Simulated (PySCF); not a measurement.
# Run report: C$_{3}$H$_{11}$GeNSi, NMR shielding calculation

The run: NMR shielding calculation of C$_{3}$H$_{11}$GeNSi. Method and program: GIAO PBE0/pcSseg-1 NMR shielding, non-relativistic, gas phase (PySCF 2.14.0).

The geometry comes from this level: GFN2-xTB, MD frame at 625 fs, 600 K. It belongs to a series of runs on one base structure; here: MD frame at 625 fs, 600 K. Figures and captions count atoms from 1; the log counts them from 0 in places.

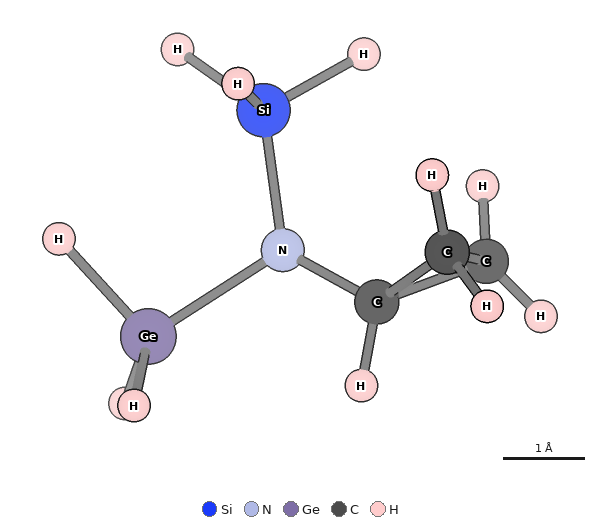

*The input geometry (ball-and-stick view, seen at a tilt). Sticks mark near contacts.*

Bond lengths as drawn: C–C 1.50 to 1.55 Å, C–H 0.98 to 1.09 Å, C–N 1.48 Å, Ge–H 1.56 to 1.65 Å, Ge–N 1.97 Å, H–Si 1.45 to 1.66 Å and N–Si 1.75 Å.

Results in brief:

| quantity | value |
| --- | --- |
| outcome | converged |
| total energy | −2541.252630 hartree |
| HOMO | −6.43 eV |
| LUMO | −0.25 eV |
| dipole moment | 1.76 D |
| isotropic shielding, Si | 405.1 ppm |
| isotropic shielding, N | 241.2 ppm |
| isotropic shielding, Ge | 1447.5 ppm |
| isotropic shielding, C | 142.5 to 190.8 ppm |
| isotropic shielding, H | 24.8 to 34.2 ppm |
| hardware | 1 CPU thread, shared host |
| wall time | 68 s |
| peak memory | 0.92 GiB |

Notes:

Spin–orbit coupling is left out, which matters for the heavy atoms.

Input:
```
{"job": {"kind": "nmr", "xc": "PBE0", "basis": "pcSseg-1", "pop": false}, "charge": 0, "multiplicity": 1}
Si    -1.922600     1.731100     0.043800
N     -1.117300     0.197800     0.294000
Ge    -2.227300    -1.182000     1.162800
C      0.312300     0.175100     0.689100
C      1.267800     0.841700    -0.251100
C      1.114200     1.339800     1.210500
H     -1.169000     2.487700    -1.039700
H     -3.384800     1.745800    -0.752100
H     -2.021700     2.432500     1.309800
H     -3.606300    -0.310400     1.430600
H     -2.476100    -2.462000     0.302600
H     -1.795400    -1.530200     2.619300
H      0.502100    -0.814900     0.984700
H      2.081600     0.345900    -0.468500
H      0.784700     1.488100    -0.922100
H      1.958900     1.128000     1.872900
H      0.713400     2.318100     1.466500
```

The first line tells a small driver script what to run in PySCF; the rest is the geometry in Å.

Run as:
```bash
OMP_NUM_THREADS=1 python <driver script> task.json out
```

The program's output:
```
coarse grid: 61680 points
cycle   1  E = -2541.1703399542  dE = -2.765e-01  |g| = 9.369e-01  |ddm| = 3.729e+00
cycle   2  E = -2541.0959156122  dE =  7.442e-02  |g| = 1.071e+00  |ddm| = 1.233e+00
cycle   3  E = -2541.2417162698  dE = -1.458e-01  |g| = 2.212e-01  |ddm| = 9.223e-01
cycle   4  E = -2541.2515726812  dE = -9.856e-03  |g| = 7.418e-02  |ddm| = 2.508e-01
cycle   5  E = -2541.2525980146  dE = -1.025e-03  |g| = 9.551e-03  |ddm| = 7.398e-02
cycle   6  E = -2541.2526182075  dE = -2.019e-05  |g| = 2.275e-03  |ddm| = 1.258e-02
cycle   7  E = -2541.2526193772  dE = -1.170e-06  |g| = 5.508e-04  |ddm| = 2.889e-03
final grid: 128672 points
cycle   8  E = -2541.2526297180  dE = -3.610e-08  |g| = 6.426e-04  |ddm| = 2.049e-03
cycle   9  E = -2541.2526296718  dE =  4.624e-08  |g| = 7.921e-04  |ddm| = 1.264e-03
cycle  10  E = -2541.2526298134  dE = -1.416e-07  |g| = 5.479e-05  |ddm| = 7.150e-04
cycle  11  E = -2541.2526298140  dE = -6.276e-10  |g| = 1.761e-05  |ddm| = 5.825e-05
```

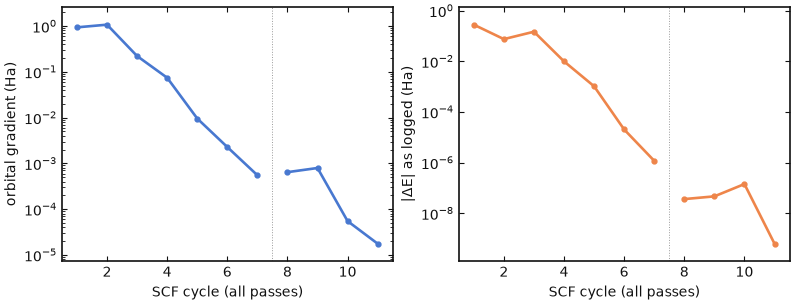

*Convergence of the self-consistent field: orbital gradient and size of the energy change against the SCF cycle. The dotted line marks the change from a coarse to the final integration grid.*

The first 7 cycles use a coarse grid, the final grid takes over at cycle 8, and the field converges after 11 cycles in all.

```
converged SCF energy = -2541.2526298140

GIAO shielding tensors (ppm)
atom      isotropic    diamagn.    paramagn.     s11        s22        s33       span
  0 Si     405.069     879.357    -474.287    353.963    379.507    481.738    127.775
  1 N      241.226     326.009     -84.784    198.338    239.171    286.168     87.831
  2 Ge    1447.455    2754.268   -1306.813   1286.209   1408.616   1647.539    361.329
  3 C      142.466     244.872    -102.406     98.362    127.605    201.431    103.069
  4 C      190.788     250.660     -59.871    165.912    179.299    227.154     61.242
  5 C      179.277     257.092     -77.815    147.310    181.123    209.397     62.088
  6 H       26.259      29.652      -3.393     21.954     25.725     31.099      9.146
  7 H       24.824      26.431      -1.608     21.646     23.356     29.469      7.823
  8 H       27.070      29.612      -2.541     23.333     24.280     33.598     10.266
  9 H       25.240      25.745      -0.505     18.929     23.006     33.786     14.857
 10 H       25.808      27.146      -1.338     19.394     21.377     36.652     17.258
 11 H       25.978      27.345      -1.367     19.842     22.170     35.922     16.080
 12 H       29.638      34.180      -4.541     21.143     31.261     36.512     15.369
 13 H       34.245      34.774      -0.529     27.997     29.364     45.374     17.377
 14 H       31.812      33.376      -1.563     24.706     30.388     40.342     15.636
 15 H       31.172      31.163       0.009     25.400     26.350     41.766     16.366
 16 H       30.137      32.221      -2.084     24.577     28.865     36.969     12.393
```

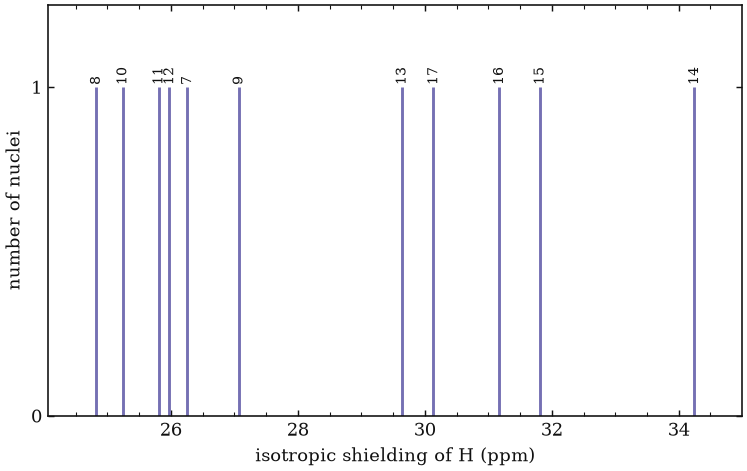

*Isotropic shieldings of the hydrogen nuclei in this fixed geometry, labelled by atom number; shielding grows to the right, so chemical shift grows to the left.*

The least shielded is H8 (24.8 ppm), the most shielded H14 (34.2 ppm).

Hardware used: one thread of Intel Xeon at 2.5 GHz. The machine was shared with other jobs.
